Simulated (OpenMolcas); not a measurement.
## Run report: BBr$_{2}$Cl, excited-state calculation (part 1 of 2)

BBr$_{2}$Cl, SMILES ClB(Br)Br, computed with CASSCF/6-31G (OpenMolcas 26.06).

The geometry comes from this level: GFN2-xTB.

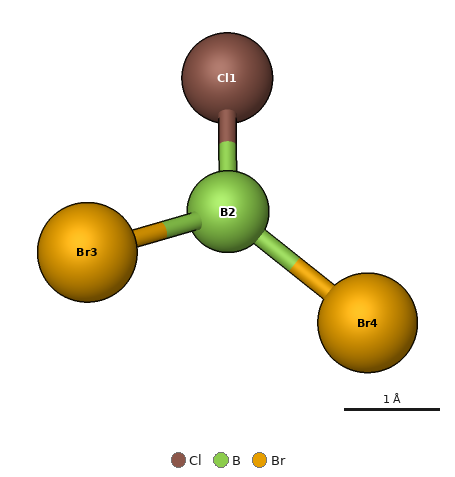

*The input geometry (ball-and-stick view, seen at a tilt; atoms are numbered from 1 in the order of the input).*

Bond lengths as drawn: B–Br 1.88 Å and B–Cl 1.72 Å.

## The input
```
* BBr2Cl CASSCF

&GATEWAY
 Coord
 mol.xyz
 Basis
 6-31G
 Group
 NoSym
 RICD

&SEWARD

&RASSCF
 FileOrb
 $CurrDir/step1.ScfOrb
 Spin
 1
 Nactel
 6 0 0
 Inactive
 43
 Ras2
 6
 CIRoot
 3 3 1
 OrbListing
 Nothing
 OrbAppear
 Compact
```

## File mol.xyz
```
4

Cl    -0.200560    -1.646540     0.631150
B     -0.014330    -0.043980     0.026350
Br     1.264040     1.121500     0.759730
Br    -1.049150     0.569030    -1.417240
```

Machine: 1 thread of Arm Neoverse V2, 24 GiB of memory available, shared host.

Command:
```bash
export MOLCAS_MEM=1860
pymolcas step2.input > step2.log
```

## The program's output
```
--- Start Module: gateway ---

                                              &GATEWAY

                       available to each process: 1.9 GB of memory, 1 thread

++    Symmetry information:
      ---------------------

                    Character Table for C1

                             E
                    a        1  x, y, xy, Rz, z, xz, Ry, yz, Rx, I
--

++    Basis set information:
      ----------------------

      Basis set label: CL.6-31G.........

      Electronic valence basis set:
      ------------------
      Associated Effective Charge  17.000000 au
      Associated Actual Charge     17.000000 au
      Nuclear Model: Point charge

      Shell  nPrim  nBasis  Cartesian Spherical Contaminant
         s      16       4        X
         p      10       3        X

      Basis set label: B.6-31G.........

      Electronic valence basis set:
      ------------------
      Associated Effective Charge   5.000000 au
      Associated Actual Charge      5.000000 au
      Nuclear Model: Point charge

      Shell  nPrim  nBasis  Cartesian Spherical Contaminant
         s      10       3        X
         p       4       2        X

      Basis set label: BR.6-31G.........

      Electronic valence basis set:
      ------------------
      Associated Effective Charge  35.000000 au
      Associated Actual Charge     35.000000 au
      Nuclear Model: Point charge

      Shell  nPrim  nBasis  Cartesian Spherical Contaminant
         s      22       5        X
         p      16       4        X
         d       4       2        X
--

++    Molecular structure info:
      -------------------------

                    ************************************************
                    **** Cartesian Coordinates / bohr, angstrom ****
                    ************************************************

     Center  Label                x              y              z                     x              y              z
        1      CL1             -0.379003      -3.111510       1.192701             -0.200560      -1.646540       0.631150
        2      B2              -0.027080      -0.083110       0.049794             -0.014330      -0.043980       0.026350
        3      BR3              2.388689       2.119328       1.435682              1.264040       1.121500       0.759730
        4      BR4             -1.982606       1.075311      -2.678195             -1.049150       0.569030      -1.417240

                    ***************************************
                    *    InterNuclear Distances / bohr    *
                    ***************************************

               1 CL1           2 B2            3 BR3           4 BR4
    1 CL1      0.000000
    2 B2       3.255962        0.000000
    3 BR3      5.922907        3.550684        0.000000
    4 BR4      5.923246        3.550768        6.092797        0.000000

                    *******************************************
                    *    InterNuclear Distances / angstrom    *
                    *******************************************

               1 CL1           2 B2            3 BR3           4 BR4
    1 CL1      0.000000
    2 B2       1.722981        0.000000
    3 BR3      3.134267        1.878941        0.000000
    4 BR4      3.134447        1.878985        3.224170        0.000000
--

            Nuclear Potential Energy            526.64352603 au

--- Stop Module: gateway /rc=_RC_ALL_IS_WELL_ ---
--- Module gateway spent 1 second ---

--- Start Module: seward ---

                                              &SEWARD

                       available to each process: 1.9 GB of memory, 1 thread

               SEWARD will generate:
                  Multipole Moment integrals up to order  2
                  Kinetic Energy integrals
                  Nuclear Attraction integrals (point charge)
                  One-Electron Hamiltonian integrals
                  Velocity integrals
                  Orbital angular momentum around (  0.0907   0.6986  -0.2738 )
                  Velocity quadrupole around (  0.0907   0.6986  -0.2738 )
                  RI decomposed two-electron repulsion integrals stored Cholesky style
                   - acCD auxiliary basis
                   - CD Threshold:   1.00E-04

                   Integrals are discarded if absolute value <: 1.00E-14
                   Integral cutoff threshold is set to       <: 1.00E-16

            Nuclear Potential Energy            526.64352603 au

      Basis set specifications :
      Symmetry species         a
      Basis functions           80

--- Stop Module: seward /rc=_RC_ALL_IS_WELL_ ---

--- Start Module: rasscf ---

                                              &RASSCF

                       available to each process: 1.9 GB of memory, 1 thread

      Header of the ONEINT file:
      --------------------------

      OrdInt status: non-squared

      Cartesian coordinates in angstrom:
      -----------------------------------------------------
      No.  Label        X            Y            Z
      -----------------------------------------------------
       1   CL1       -0.20056000  -1.64654000   0.63115000
       2   B2        -0.01433000  -0.04398000   0.02635000
       3   BR3        1.26404000   1.12150000   0.75973000
       4   BR4       -1.04915000   0.56903000  -1.41724000
      -----------------------------------------------------
      Nuclear repulsion energy =  526.64352603

++    Wave function specifications:
      -----------------------------

      Number of closed shell electrons          86
      Number of electrons in active shells       6
      Max number of holes in RAS1 space          0
      Max nr of electrons in RAS3 space          0
      Number of inactive orbitals               43
      Number of active orbitals                  6
      Number of secondary orbitals              31
      Spin quantum number                      0.0
      State symmetry                             1
--

++    Orbital specifications:
      -----------------------

      Symmetry species                           1
                                                 a
      Frozen orbitals                            0
      Inactive orbitals                         43
      Active orbitals                            6
      RAS1 orbitals                              0
      RAS2 orbitals                              6
      RAS3 orbitals                              0
      Secondary orbitals                        31
      Deleted orbitals                           0
      Number of basis functions                 80
--

++    CI expansion specifications:
      ----------------------------

      Number of CSFs                           175
      Number of spin combinations              210
      Number of determinants                   400
      Number of root(s) required                 3
      Root chosen for geometry opt.              3
      CI roots used                              1     2     3
      weights                                0.333 0.333 0.333
      highest root included in the CI            3
      max. size of the explicit Hamiltonian    175
--

++    Optimization specifications:
      ----------------------------

      RASSCF algorithm: LK RI/DF
      Maximum number of macro iterations       200
      Maximum number of SX iterations          100
      Threshold for RASSCF energy            1.000E-08
      Threshold for max MO rotation          1.000E-01
      Threshold for max BLB element          1.000E-04
      Level shift parameter                  5.000E-01
      Make Quasi-Newton update
--

      The MO-coefficients are taken from the file:
      step1.ScfOrb
      Title: SCF orbitals

      Total molecular charge    0.00

      ************************************************************************************************************************
      *                                            Wave function control section                                             *
      ************************************************************************************************************************

                                         RASSCF iterations: Energy and convergence statistics
                                         ----------------------------------------------------
```

The OpenMolcas run behind this (4 atoms in its input) took 11 s of wall time on one thread of Arm Neoverse V2. The machine was shared, so the time is rough.
